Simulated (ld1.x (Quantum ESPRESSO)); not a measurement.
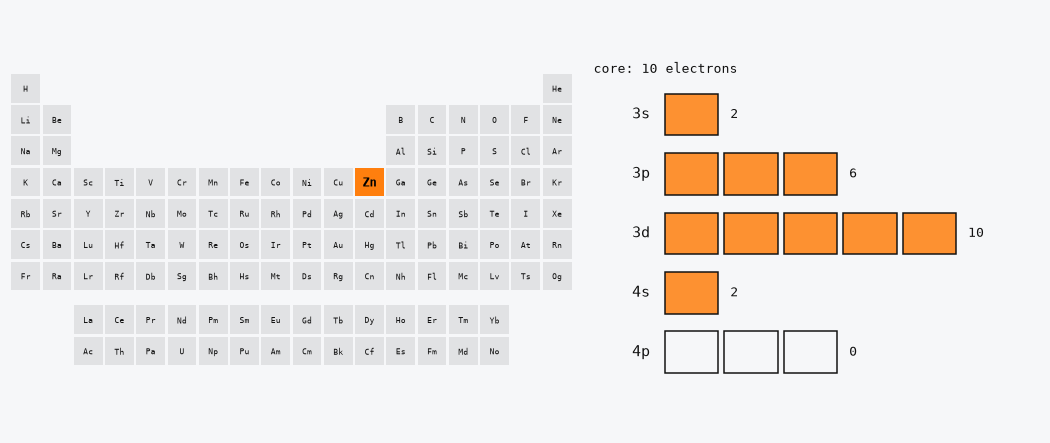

Figure 1. Left, the place of zinc in the periodic table; right, the valence shells of the reference configuration: a box for each of the 2l + 1 orbitals, shaded by the share of the shell that is filled, with the electron count at the right.

# Zn: pseudopotential generation (part 1 of 2)

Zinc (Zn, Z = 30), core [Ne], reference valence 3s2 3p6 3d10 4s2 4p0, valence charge 20. Computed at this level: PAW potential, LDA (PZ), scalar-relativistic, made with ld1.x (Quantum ESPRESSO) 7.5.

**Log**
```
     Program LD1 v.7.5
     --------------------------- All-electron run ----------------------------

     Zn
     scalar relativistic calculation

     atomic number is 30.00
     dft =PZ   lsd =0 sic =0 latt =0  beta=0.20 tr2=1.0E-14
     Exchange-correlation= PZ
                           (   1   1   0   0   0   0   0)
     mesh =1201 r(mesh) =  99.36527 a.u. xmin = -7.00 dx = 0.01250
     1 Ry =  13.60569312 eV, c = 137.03599908

     n l     nl                  e(Ry)          e(Ha)          e(eV)
     1 0     1S 1( 2.00)      -698.7683      -349.3841     -9507.2266
     2 0     2S 1( 2.00)       -84.9778       -42.4889     -1156.1821
     2 1     2P 1( 6.00)       -73.7532       -36.8766     -1003.4636
     3 0     3S 1( 2.00)        -9.4537        -4.7269      -128.6247
     3 1     3P 1( 6.00)        -6.1195        -3.0598       -83.2607
     3 2     3D 1(10.00)        -0.7660        -0.3830       -10.4220
     4 0     4S 1( 2.00)        -0.4576        -0.2288        -6.2257
     4 1     4P 1( 0.00)        -0.0907        -0.0454        -1.2341

     final scf error:  8.3E-15 reached in  33 iterations

     Etot =   -3586.632149 Ry,   -1793.316075 Ha,  -48798.616369 eV

     Ekin =    3642.289282 Ry,    1821.144641 Ha,   49555.870230 eV
     Encl =   -8648.418389 Ry,   -4324.209195 Ha, -117667.726605 eV
     Eh   =    1557.020800 Ry,     778.510400 Ha,   21184.347187 eV
     Exc  =    -137.523841 Ry,     -68.761921 Ha,   -1871.107181 eV

     normalization and overlap integrals

     s(1S/1S) =  1.000000  <r> =   0.0504  <r2> =    0.0034  r(max) =   0.0329
     s(2S/2S) =  1.000000  <r> =   0.2266  <r2> =    0.0606  r(max) =   0.1894
     s(2P/2P) =  1.000000  <r> =   0.1985  <r2> =    0.0483  r(max) =   0.1513
     s(3S/3S) =  1.000000  <r> =   0.6823  <r2> =    0.5385  r(max) =   0.5908
     s(3P/3P) =  1.000000  <r> =   0.7141  <r2> =    0.6034  r(max) =   0.5908
     s(3D/3D) =  1.000000  <r> =   0.9120  <r2> =    1.1334  r(max) =   0.5620
     s(4S/4S) =  1.000000  <r> =   2.6302  <r2> =    8.1216  r(max) =   2.0882
     s(4P/4P) =  1.000000  <r> =   4.1466  <r2> =   21.1001  r(max) =   3.0383

     ------------------------ End of All-electron run ------------------------

     --------------------- Generating PAW atomic setup --------------------

      Generating local potential from pseudized AE potential:
      Matching radius rcloc =   0.8500

      Local pseudo, rcloc= 0.860 Estimated cut-off energy=    33.64 Ry

      Computing core charge for PAW:

       r > 0.31 : true rho core
       r < 0.31 : rho core = a sin(br)/r    a=  87.60  b=   8.42

      Integrated core pseudo-charge :   4.48
      Wfc-us  3S rcutus= 1.251  Estimated cut-off energy=    35.37 Ry
      Wfc-us  4S rcutus= 1.251  Estimated cut-off energy=    72.95 Ry
      Wfc-us  3P rcutus= 1.104  Estimated cut-off energy=    68.39 Ry
      Wfc-us  4P rcutus= 1.104  Estimated cut-off energy=   124.68 Ry
      Wfc-us  3D rcutus= 1.606  Estimated cut-off energy=    45.61 Ry
      Wfc-us  3D rcutus= 1.606  Estimated cut-off energy=    59.36 Ry

     Required augmentation: BESSEL   radius:    0.850000
     Suggested rho cutoff for augmentation: 134.34 Ry

     Estimated PAW energy = -544.400305 Ryd

     The PAW screened D coefficients
     8.49876     7.39033     0.00000     0.00000     0.00000     0.00000
     7.39033     3.88927     0.00000     0.00000     0.00000     0.00000
     0.00000     0.00000    -0.83327     0.42531     0.00000     0.00000
     0.00000     0.00000     0.42531     0.05929     0.00000     0.00000
     0.00000     0.00000     0.00000     0.00000    -1.30398    -0.63599
     0.00000     0.00000     0.00000     0.00000    -0.63599    -0.31138

     The PAW descreened D coefficients (US)
    10.42719     0.52136     0.00000     0.00000     0.00000     0.00000
     0.52136    -0.90914     0.00000     0.00000     0.00000     0.00000
     0.00000     0.00000     7.15972    -0.01974     0.00000     0.00000
     0.00000     0.00000    -0.01974    -0.32046     0.00000     0.00000
     0.00000     0.00000     0.00000     0.00000    22.62362    12.62822
     0.00000     0.00000     0.00000     0.00000    12.62822     7.07176

     ------------------- End of pseudopotential generation -------------------

     --------------------------- All-electron run ----------------------------

     Zn
     scalar relativistic calculation

     atomic number is 30.00
     dft = SLA  PZ   NOGX NOGC   lsd =0 sic =0 latt =0  beta=0.20 tr2=1.0E-14
     Exchange-correlation=  SLA  PZ   NOGX NOGC
                           (   1   1   0   0   0   0   0)
     mesh =1201 r(mesh) =  99.36527 a.u. xmin = -7.00 dx = 0.01250
     1 Ry =  13.60569312 eV, c = 137.03599908

     n l     nl                  e(Ry)          e(Ha)          e(eV)
     1 0     1S 1( 2.00)      -698.7683      -349.3841     -9507.2266
     2 0     2S 1( 2.00)       -84.9778       -42.4889     -1156.1821
     2 1     2P 1( 6.00)       -73.7532       -36.8766     -1003.4636
     3 0     3S 1( 2.00)        -9.4537        -4.7269      -128.6247
     3 1     3P 1( 6.00)        -6.1195        -3.0598       -83.2607
     3 2     3D 1(10.00)        -0.7660        -0.3830       -10.4220
     4 0     4S 1( 2.00)        -0.4576        -0.2288        -6.2257
     4 1     4P 1( 0.00)        -0.0907        -0.0454        -1.2341

     final scf error:  8.3E-15 reached in  33 iterations

     Etot =   -3586.632149 Ry,   -1793.316075 Ha,  -48798.616369 eV

     Ekin =    3642.289282 Ry,    1821.144641 Ha,   49555.870230 eV
     Encl =   -8648.418389 Ry,   -4324.209195 Ha, -117667.726605 eV
     Eh   =    1557.020800 Ry,     778.510400 Ha,   21184.347187 eV
     Exc  =    -137.523841 Ry,     -68.761921 Ha,   -1871.107181 eV

     normalization and overlap integrals

     s(1S/1S) =  1.000000  <r> =   0.0504  <r2> =    0.0034  r(max) =   0.0329
     s(2S/2S) =  1.000000  <r> =   0.2266  <r2> =    0.0606  r(max) =   0.1894
     s(2P/2P) =  1.000000  <r> =   0.1985  <r2> =    0.0483  r(max) =   0.1513
     s(3S/3S) =  1.000000  <r> =   0.6823  <r2> =    0.5385  r(max) =   0.5908
     s(3P/3P) =  1.000000  <r> =   0.7141  <r2> =    0.6034  r(max) =   0.5908
     s(3D/3D) =  1.000000  <r> =   0.9120  <r2> =    1.1334  r(max) =   0.5620
     s(4S/4S) =  1.000000  <r> =   2.6302  <r2> =    8.1216  r(max) =   2.0882
     s(4P/4P) =  1.000000  <r> =   4.1466  <r2> =   21.1001  r(max) =   3.0383

     ------------------------ End of All-electron run ------------------------

     Computing logarithmic derivative in   1.74207
     Computing logarithmic derivative in   1.74207
     Computing the partial wave expansion
     R is outside the sphere for l=    0 j= 0.00
     R is outside the sphere for l=    0 j= 0.00
     R is outside the sphere for l=    1 j= 0.00
     R is outside the sphere for l=    1 j= 0.00
     R is outside the sphere for l=    2 j= 0.00
     R is outside the sphere for l=    2 j= 0.00

     ---------------------- Testing the pseudopotential ----------------------

     Zn
     scalar relativistic calculation

     atomic number is 30.00   valence charge is 20.00
     dft = SLA  PZ   NOGX NOGC   lsd =0 sic =0 latt =0  beta=0.20 tr2=1.0E-14
     mesh =1201 r(mesh) =  99.36527 xmin = -7.00 dx = 0.01250

     n l     nl             e AE (Ry)        e PS (Ry)    De AE-PS (Ry)
     1 0     3S   1( 2.00)       -9.45374       -9.45370       -0.00005
     2 1     3P   1( 6.00)       -6.11955       -6.11951       -0.00004
     3 2     3D   1(10.00)       -0.76600       -0.76596       -0.00004
     2 0     4S   1( 2.00)       -0.45758       -0.45757       -0.00000
     3 1     4P   1( 0.00)       -0.09070       -0.09069       -0.00001

     eps = 2.7E-15  iter =  6

     Etot =   -3586.632149 Ry,   -1793.316075 Ha,  -48798.616369 eV
     Etotps =  -544.400137 Ry,    -272.200068 Ha,   -7406.941198 eV

     Ekin =     503.687337 Ry,     251.843668 Ha,    6853.015333 eV
     Encl =   -1313.171215 Ry,    -656.585607 Ha,  -17866.604568 eV
     Ehrt =     402.607730 Ry,     201.303865 Ha,    5477.757219 eV
     Ecxc =    -137.523988 Ry,     -68.761994 Ha,   -1871.109181 eV

     ---------------------- End of pseudopotential test ----------------------
```

**Output of the test run (extracts)**
```
     ---------------------- Testing the pseudopotential ----------------------

     Zn
     scalar relativistic calculation

     atomic number is 30.00   valence charge is 20.00
     dft =SLA  PZ   NOGX NOGC   lsd =0 sic =0 latt =0  beta=0.20 tr2=1.0E-14
     mesh =1201 r(mesh) =  99.36527 xmin = -7.00 dx = 0.01250

     n l     nl             e AE (Ry)        e PS (Ry)    De AE-PS (Ry)
     1 0     3S   1( 2.00)       -9.45374       -9.45370       -0.00005
     2 1     3P   1( 6.00)       -6.11955       -6.11951       -0.00004
     3 2     3D   1(10.00)       -0.76600       -0.76596       -0.00004
     2 0     4S   1( 2.00)       -0.45758       -0.45757       -0.00000
     3 1     4P   1( 0.00)       -0.09070       -0.09069       -0.00001

     eps = 2.7E-15  iter =  6

     Etot =   -3586.632149 Ry,   -1793.316075 Ha,  -48798.616369 eV
     Etotps =  -544.400137 Ry,    -272.200068 Ha,   -7406.941198 eV

     Ekin =     503.687337 Ry,     251.843668 Ha,    6853.015333 eV
     Encl =   -1313.171215 Ry,    -656.585607 Ha,  -17866.604568 eV
     Ehrt =     402.607730 Ry,     201.303865 Ha,    5477.757219 eV
     Ecxc =    -137.523988 Ry,     -68.761994 Ha,   -1871.109181 eV

     ---------------------- End of pseudopotential test ----------------------

     ---------------------- Testing the pseudopotential ----------------------

     Zn
     scalar relativistic calculation

     atomic number is 30.00   valence charge is 20.00
     dft =SLA  PZ   NOGX NOGC   lsd =0 sic =0 latt =0  beta=0.20 tr2=1.0E-14
     mesh =1201 r(mesh) =  99.36527 xmin = -7.00 dx = 0.01250

     n l     nl             e AE (Ry)        e PS (Ry)    De AE-PS (Ry)
     1 0     3S   1( 2.00)      -10.17047      -10.17011       -0.00037
     2 1     3P   1( 6.00)       -6.83712       -6.83678       -0.00033
     3 2     3D   1(10.00)       -1.47867       -1.47842       -0.00025
     2 0     4S   1( 1.00)       -1.05453       -1.05461        0.00008
     3 1     4P   1( 0.00)       -0.58792       -0.58794        0.00003

     eps = 9.8E-15  iter = 11

     Etot =   -3585.883189 Ry,   -1792.941594 Ha,  -48788.426244 eV
     Etotps =  -543.651060 Ry,    -271.825530 Ha,   -7396.749487 eV
     dEtot_ae =       0.748960 Ry
     dEtot_ps =       0.749077 Ry,   Delta E=      -0.000117 Ry

     Ekin =     502.958370 Ry,     251.479185 Ha,    6843.097230 eV
     Encl =   -1298.255921 Ry,    -649.127960 Ha,  -17663.671651 eV
     Ehrt =     388.724596 Ry,     194.362298 Ha,    5288.867558 eV
     Ecxc =    -137.078105 Ry,     -68.539052 Ha,   -1865.042625 eV

     ---------------------- End of pseudopotential test ----------------------

     ---------------------- Testing the pseudopotential ----------------------

     Zn
     scalar relativistic calculation

     atomic number is 30.00   valence charge is 20.00
     dft =SLA  PZ   NOGX NOGC   lsd =0 sic =0 latt =0  beta=0.20 tr2=1.0E-14
     mesh =1201 r(mesh) =  99.36527 xmin = -7.00 dx = 0.01250

     n l     nl             e AE (Ry)        e PS (Ry)    De AE-PS (Ry)
     1 0     3S   1( 2.00)      -10.99538      -10.99458       -0.00080
     2 1     3P   1( 6.00)       -7.66275       -7.66208       -0.00067
     3 2     3D   1(10.00)       -2.29479       -2.29405       -0.00073
     2 0     4S   1( 0.00)       -1.70832       -1.70863        0.00030
     3 1     4P   1( 0.00)       -1.15374       -1.15398        0.00024

     eps = 7.9E-15  iter = 12

     Etot =   -3584.503714 Ry,   -1792.251857 Ha,  -48769.657528 eV
     Etotps =  -542.271266 Ry,    -271.135633 Ha,   -7377.976432 eV
     dEtot_ae =       2.128436 Ry
     dEtot_ps =       2.128871 Ry,   Delta E=      -0.000435 Ry

     Ekin =     501.533419 Ry,     250.766710 Ha,    6823.709791 eV
     Encl =   -1280.701810 Ry,    -640.350905 Ha,  -17424.835809 eV
     Ehrt =     373.501691 Ry,     186.750846 Ha,    5081.749392 eV
     Ecxc =    -136.604566 Ry,     -68.302283 Ha,   -1858.599807 eV

     ---------------------- End of pseudopotential test ----------------------

     ---------------------- Testing the pseudopotential ----------------------

     Zn
     scalar relativistic calculation

     atomic number is 30.00   valence charge is 20.00
     dft =SLA  PZ   NOGX NOGC   lsd =0 sic =0 latt =0  beta=0.20 tr2=1.0E-14
     mesh =1201 r(mesh) =  99.36527 xmin = -7.00 dx = 0.01250

     n l     nl             e AE (Ry)        e PS (Ry)    De AE-PS (Ry)
     1 0     3S   1( 2.00)      -12.53353      -12.53605        0.00252
     2 1     3P   1( 6.00)       -9.18612       -9.19002        0.00391
     3 2     3D   1( 9.00)       -3.75316       -3.75090       -0.00226
     2 0     4S   1( 0.00)       -2.62200       -2.62098       -0.00102
     3 1     4P   1( 0.00)       -1.95557       -1.95651        0.00094

     eps = 1.6E-16  iter = 12

     Etot =   -3581.498312 Ry,   -1790.749156 Ha,  -48728.766951 eV
     Etotps =  -539.267344 Ry,    -269.633672 Ha,   -7337.105990 eV
     dEtot_ae =       5.133838 Ry
     dEtot_ps =       5.132793 Ry,   Delta E=       0.001044 Ry

     Ekin =     497.139243 Ry,     248.569622 Ha,    6763.923980 eV
     Encl =   -1248.240392 Ry,    -624.120196 Ha,  -16983.175711 eV
     Ehrt =     346.993156 Ry,     173.496578 Ha,    4721.082402 eV
     Ecxc =    -135.159352 Ry,     -67.579676 Ha,   -1838.936662 eV

     ---------------------- End of pseudopotential test ----------------------

     ---------------------- Testing the pseudopotential ----------------------

     Zn
     scalar relativistic calculation

     atomic number is 30.00   valence charge is 20.00
     dft =SLA  PZ   NOGX NOGC   lsd =0 sic =0 latt =0  beta=0.20 tr2=1.0E-14
     mesh =1201 r(mesh) =  99.36527 xmin = -7.00 dx = 0.01250

     n l     nl             e AE (Ry)        e PS (Ry)    De AE-PS (Ry)
     1 0     3S   1( 2.00)       -9.75237       -9.75203       -0.00034
     2 1     3P   1( 6.00)       -6.41868       -6.41858       -0.00010
     3 2     3D   1(10.00)       -1.05773       -1.05683       -0.00090
     2 0     4S   1( 0.00)       -0.64255       -0.64258        0.00003
     3 1     4P   1( 2.00)       -0.22041       -0.22043        0.00002

     eps = 1.1E-15  iter = 14

     Etot =   -3585.841724 Ry,   -1792.920862 Ha,  -48787.862086 eV
     Etotps =  -543.609607 Ry,    -271.804804 Ha,   -7396.185495 eV
     dEtot_ae =       0.790425 Ry
     dEtot_ps =       0.790530 Ry,   Delta E=      -0.000104 Ry

     Ekin =     502.708486 Ry,     251.354243 Ha,    6839.697392 eV
     Encl =   -1305.966167 Ry,    -652.983084 Ha,  -17768.574902 eV
     Ehrt =     396.916573 Ry,     198.458287 Ha,    5400.325089 eV
     Ecxc =    -137.268499 Ry,     -68.634250 Ha,   -1867.633074 eV

     ---------------------- End of pseudopotential test ----------------------

     ---------------------- Testing the pseudopotential ----------------------

     Zn
     scalar relativistic calculation

     atomic number is 30.00   valence charge is 20.00
     dft =SLA  PZ   NOGX NOGC   lsd =0 sic =0 latt =0  beta=0.20 tr2=1.0E-14
     mesh =1201 r(mesh) =  99.36527 xmin = -7.00 dx = 0.01250

     n l     nl             e AE (Ry)        e PS (Ry)    De AE-PS (Ry)
     1 0     3S   1( 2.00)       -9.79630       -9.79611       -0.00020
     2 1     3P   1( 6.00)       -6.46253       -6.46234       -0.00019
     3 2     3D   1(10.00)       -1.10705       -1.10692       -0.00013
     2 0     4S   1( 1.50)       -0.74555       -0.74558        0.00003
     3 1     4P   1( 0.00)       -0.32517       -0.32516       -0.00000

     eps = 7.6E-16  iter = 10

     Etot =   -3586.332408 Ry,   -1793.166204 Ha,  -48794.538186 eV
     Etotps =  -544.100356 Ry,    -272.050178 Ha,   -7402.862475 eV
     dEtot_ae =       0.299741 Ry
     dEtot_ps =       0.299781 Ry,   Delta E=      -0.000040 Ry

     Ekin =     503.404225 Ry,     251.702112 Ha,    6849.163401 eV
     Encl =   -1306.084662 Ry,    -653.042331 Ha,  -17770.187104 eV
     Ehrt =     395.888637 Ry,     197.944318 Ha,    5386.339302 eV
     Ecxc =    -137.308556 Ry,     -68.654278 Ha,   -1868.178075 eV

     ---------------------- End of pseudopotential test ----------------------

     ---------------------- Testing the pseudopotential ----------------------

     Zn
     scalar relativistic calculation

     atomic number is 30.00   valence charge is 20.00
     dft =SLA  PZ   NOGX NOGC   lsd =0 sic =0 latt =0  beta=0.20 tr2=1.0E-14
     mesh =1201 r(mesh) =  99.36527 xmin = -7.00 dx = 0.01250

     n l     nl             e AE (Ry)        e PS (Ry)    De AE-PS (Ry)
     1 0     3S   1( 2.00)      -10.11060      -10.11415        0.00354
     2 1     3P   1( 6.00)       -6.76412       -6.76871        0.00459
     3 2     3D   1( 9.00)       -1.35532       -1.35446       -0.00086
     2 0     4S   1( 2.00)       -0.65219       -0.65170       -0.00049
     3 1     4P   1( 1.00)       -0.20196       -0.20211        0.00014

     eps = 7.7E-15  iter = 14

     Etot =   -3585.724055 Ry,   -1792.862027 Ha,  -48786.261111 eV
     Etotps =  -543.492525 Ry,    -271.746262 Ha,   -7394.592509 eV
     dEtot_ae =       0.908095 Ry
     dEtot_ps =       0.907612 Ry,   Delta E=       0.000483 Ry

     Ekin =     501.550433 Ry,     250.775216 Ha,    6823.941275 eV
     Encl =   -1299.458639 Ry,    -649.729320 Ha,  -17680.035470 eV
     Ehrt =     391.108680 Ry,     195.554340 Ha,    5321.304680 eV
     Ecxc =    -136.692999 Ry,     -68.346499 Ha,   -1859.802995 eV

     ---------------------- End of pseudopotential test ----------------------

     ---------------------- Testing the pseudopotential ----------------------

     Zn
     scalar relativistic calculation

     atomic number is 30.00   valence charge is 20.00
     dft =SLA  PZ   NOGX NOGC   lsd =0 sic =0 latt =0  beta=0.20 tr2=1.0E-14
     mesh =1201 r(mesh) =  99.36527 xmin = -7.00 dx = 0.01250

     n l     nl             e AE (Ry)        e PS (Ry)    De AE-PS (Ry)
     1 0     3S   1( 2.00)       -9.61648       -9.61632       -0.00016
     2 1     3P   1( 6.00)       -6.28262       -6.28256       -0.00006
     3 2     3D   1(10.00)       -0.92554       -0.92517       -0.00037
     2 0     4S   1( 1.00)       -0.56192       -0.56195        0.00003
     3 1     4P   1( 1.00)       -0.16595       -0.16595        0.00001

     eps = 7.3E-15  iter = 11

     Etot =   -3586.251149 Ry,   -1793.125574 Ha,  -48793.432591 eV
     Etotps =  -544.019080 Ry,    -272.009540 Ha,   -7401.756655 eV
     dEtot_ae =       0.381001 Ry
     dEtot_ps =       0.381057 Ry,   Delta E=      -0.000056 Ry

     Ekin =     503.234124 Ry,     251.617062 Ha,    6846.849056 eV
     Encl =   -1309.348945 Ry,    -654.674472 Ha,  -17814.599933 eV
     Ehrt =     399.475543 Ry,     199.737771 Ha,    5435.141643 eV
     Ecxc =    -137.379801 Ry,     -68.689901 Ha,   -1869.147420 eV

     ---------------------- End of pseudopotential test ----------------------
```

(Continued in part 2.) Outcome of the run: generated, but the overlap operator is not positive, so unusable.

Cost: the calculation behind this took 2.3 s of wall time on one thread (processor not recorded).
